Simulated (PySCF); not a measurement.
**C2H4F2S: NMR shielding calculation**

C2H4F2S, SMILES FC(F)CS, computed with GIAO WP04/pcSseg-2 NMR shielding, non-relativistic, IEF-PCM chloroform (PySCF 2.14.0).

The geometry comes from this level: PBE0-D3(BJ)/def2-TZVP. Figures and captions count atoms from 1; the log counts them from 0 in places.

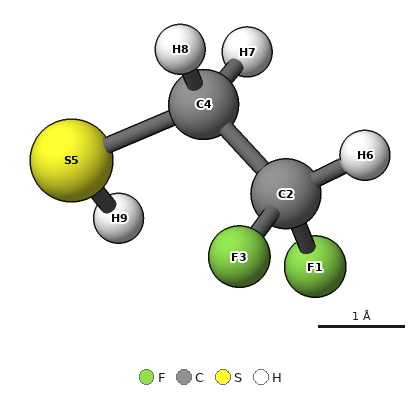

*The input geometry (ball-and-stick view, seen at a tilt; atoms are numbered from 1 in the order of the input).*

Bond lengths as drawn: C–C 1.51 Å, C–F 1.35 to 1.36 Å, C–H 1.09 to 1.10 Å, C–S 1.80 Å and H–S 1.34 Å.

Results in brief

```json
{"quantity": "outcome", "value": "converged"}
{"quantity": "total energy", "value": "−685.862472 hartree"}
{"quantity": "HOMO", "value": "−8.22 eV"}
{"quantity": "LUMO", "value": "−1.40 eV"}
{"quantity": "dipole moment", "value": "3.10 D"}
{"quantity": "isotropic shielding, F", "value": "316.9 to 317.0 ppm"}
{"quantity": "isotropic shielding, C", "value": "47.9 to 137.2 ppm"}
{"quantity": "isotropic shielding, S", "value": "586.7 ppm"}
{"quantity": "isotropic shielding, H", "value": "25.7 to 29.8 ppm"}
{"quantity": "hardware", "value": "1 CPU thread, shared host"}
{"quantity": "wall time", "value": "42 s"}
{"quantity": "peak memory", "value": "0.95 GiB"}
```

The input
```
{"job": {"kind": "nmr", "xc": "WP04", "basis": "pcSseg-2", "pop": false, "solvent": "chloroform"}, "charge": 0, "multiplicity": 1}
F      0.242813     1.656912    -0.219964
C     -0.144021     0.667916     0.628006
F      0.815096     0.540281     1.570779
C     -0.350821    -0.621166    -0.126444
S      1.111690    -1.234573    -0.984379
H     -1.063599     0.999822     1.124337
H     -1.183361    -0.490962    -0.819998
H     -0.631048    -1.396300     0.589231
H      1.229374    -0.199114    -1.829558
```

The first line tells a small driver script what to run in PySCF; the rest is the geometry in Å.

Command:
```bash
OMP_NUM_THREADS=1 python <driver script> task.json out
```

The program's output
```
coarse grid: 8448 points
cycle   1  E = -685.6969850175  dE =  5.240e-01  |g| = 1.073e+00  |ddm| = 1.983e+00
cycle   2  E = -685.4573300411  dE =  2.397e-01  |g| = 1.669e+00  |ddm| = 1.182e+00
cycle   3  E = -685.8574818420  dE = -4.002e-01  |g| = 1.289e-01  |ddm| = 7.447e-01
cycle   4  E = -685.8603510213  dE = -2.869e-03  |g| = 4.633e-02  |ddm| = 1.129e-01
cycle   5  E = -685.8608091097  dE = -4.581e-04  |g| = 1.561e-02  |ddm| = 4.146e-02
cycle   6  E = -685.8608624522  dE = -5.334e-05  |g| = 3.047e-03  |ddm| = 1.326e-02
cycle   7  E = -685.8608642165  dE = -1.764e-06  |g| = 6.083e-04  |ddm| = 2.396e-03
final grid: 78864 points
cycle   8  E = -685.8624609010  dE = -1.142e-04  |g| = 7.631e-03  |ddm| = 3.731e-02
cycle   9  E = -685.8624457170  dE =  1.518e-05  |g| = 1.204e-02  |ddm| = 9.251e-03
cycle  10  E = -685.8624716520  dE = -2.593e-05  |g| = 6.340e-04  |ddm| = 5.760e-03
cycle  11  E = -685.8624717006  dE = -4.866e-08  |g| = 3.102e-04  |ddm| = 5.777e-04
cycle  12  E = -685.8624717176  dE = -1.698e-08  |g| = 7.406e-05  |ddm| = 2.331e-04
cycle  13  E = -685.8624717187  dE = -1.054e-09  |g| = 2.291e-05  |ddm| = 7.559e-05
cycle  14  E = -685.8624717188  dE = -9.504e-11  |g| = 4.392e-06  |ddm| = 1.694e-05
```

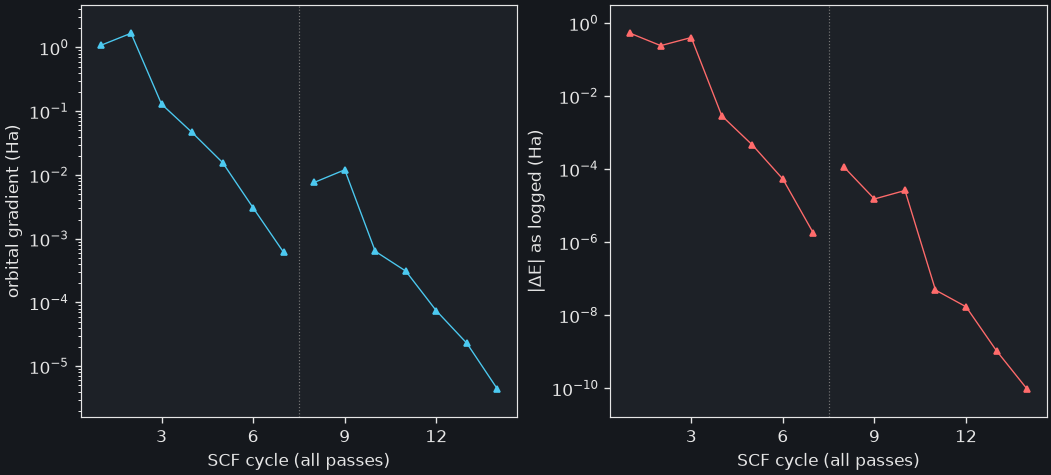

*Convergence of the self-consistent field: orbital gradient and size of the energy change against the SCF cycle. The dotted line marks the change from a coarse to the final integration grid.*

The first 7 cycles use a coarse grid, the final grid takes over at cycle 8, and the field converges after 14 cycles in all.

```
converged SCF energy = -685.8624717188

GIAO shielding tensors (ppm)
atom      isotropic    diamagn.    paramagn.     s11        s22        s33       span
  0 F      317.025     473.452    -156.427    200.914    343.659    406.503    205.590
  1 C       47.888     237.472    -189.584     24.736     50.858     68.069     43.333
  2 F      316.922     471.691    -154.768    200.602    341.899    408.266    207.664
  3 C      137.159     243.892    -106.733    118.855    135.928    156.695     37.840
  4 S      586.734    1058.623    -471.889    447.294    509.237    803.670    356.376
  5 H       25.654      28.436      -2.782     23.494     24.106     29.361      5.867
  6 H       28.646      29.925      -1.279     23.127     27.621     35.190     12.063
  7 H       29.252      29.497      -0.244     24.498     27.642     35.617     11.119
  8 H       29.756      30.658      -0.902     22.497     28.192     38.579     16.083
```

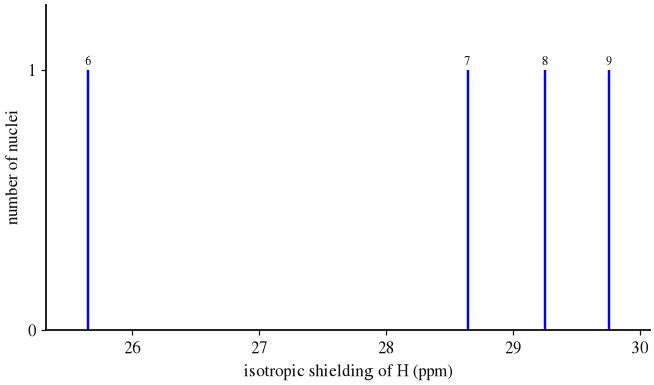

*Isotropic shieldings of the hydrogen nuclei in this fixed geometry, labelled by atom number; shielding grows to the right, so chemical shift grows to the left.*

The least shielded is H6 (25.7 ppm), the most shielded H9 (29.8 ppm).

Hardware used: one thread of Arm Neoverse N1. The machine was shared with other jobs.
